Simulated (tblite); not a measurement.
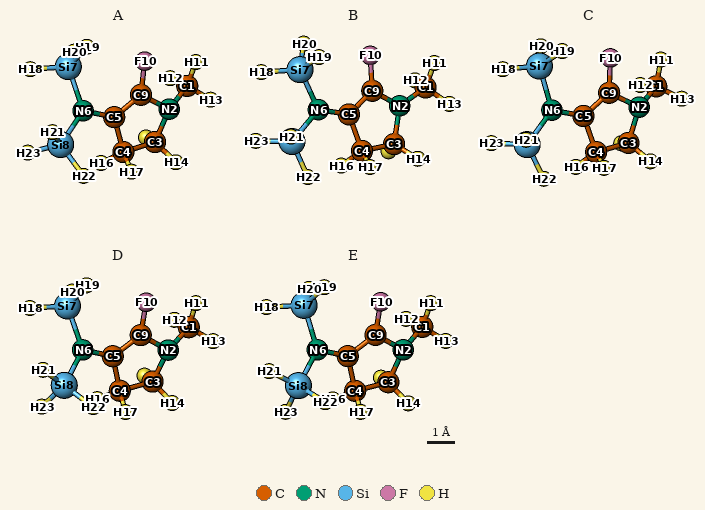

5 geometries from one relaxation of C5H13FN2Si2, in shuffled order. Style: ball-and-stick. Shown from a free direction.

Method: tblite, GFN2-xTB geometry optimisation, gas phase. 

Question: Put them in the order of the run, from the start to the converged end.

Answer: B, C, A, D, E. They are steps 0, 39, 133, 160, 219, at +51.2 kJ/mol, +5.02 kJ/mol, +3.04 kJ/mol, +1.53 kJ/mol relative to the last. The largest move after the best rigid fit is that of an H atom, 1.63 Å. By element the largest moves are H 1.63 Å, F 0.82 Å, C 0.41 Å, N 0.38 Å, Si 0.36 Å. Near-neighbour distances that change, for instance: Si–Si 2.732 → 3.099 Å, H–Si 1.487 → 1.460 Å, C–N 1.376 → 1.402 Å, C–H 1.115 → 1.090 Å. Bond angles that change, for instance: Si–N–Si 104.8° → 125.1°, C–N–Si 128.5° → 117.7°, C–N–Si 126.6° → 116.8°. Among other motions, torsion angles change about N–Si by about 55°, C–N by about 25°. Over 219 geometry steps the energy falls by 51.2 kJ/mol. The run took 1.9 s on 1 thread of Arm Neoverse V2, with other jobs on the host.
